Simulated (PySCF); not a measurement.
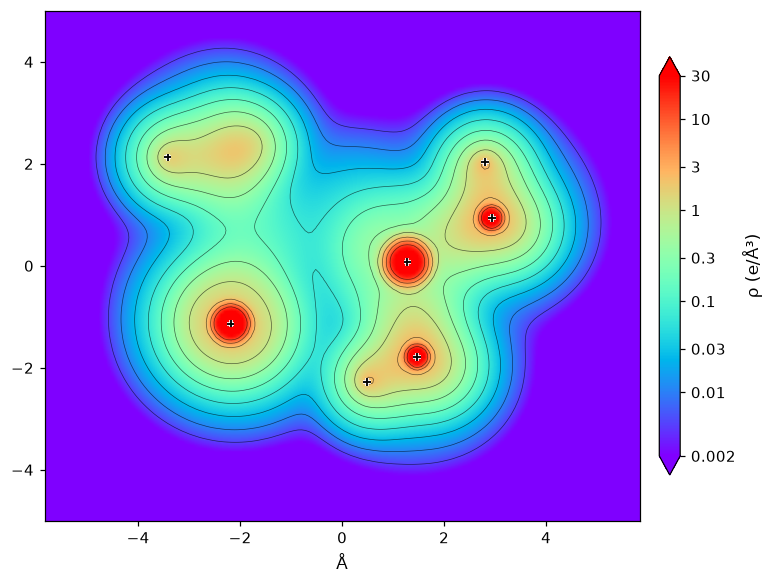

The electron density on a plane through atoms (crosses mark nuclei in the plane).

Method: PBE0/pcSseg-1, SCF density, gas phase, non-relativistic (PySCF 2.14.0).

Candidates:
A. C4H14N2Si
B. C6H18S3Si3
C. C5H9FN3 (charge +1)

### Which system is this?

Candidate B: C6H18S3Si3 on the plane of atoms C6, Si5 and C7, which holds Si, C, S and H. C–Si (1.87 Å): ρ at the midpoint is about 0.97 e/Å³. C–H (1.10 Å): ρ at the midpoint is about 1.9 e/Å³.

Time and hardware: 3 timed runs behind this (PBE0/pcSseg-1 NMR shielding) needed 14 s to 1.8 min of wall time each, on 1 to 2 threads of various AMD EPYC and Intel Xeon processors. Shared hosts.
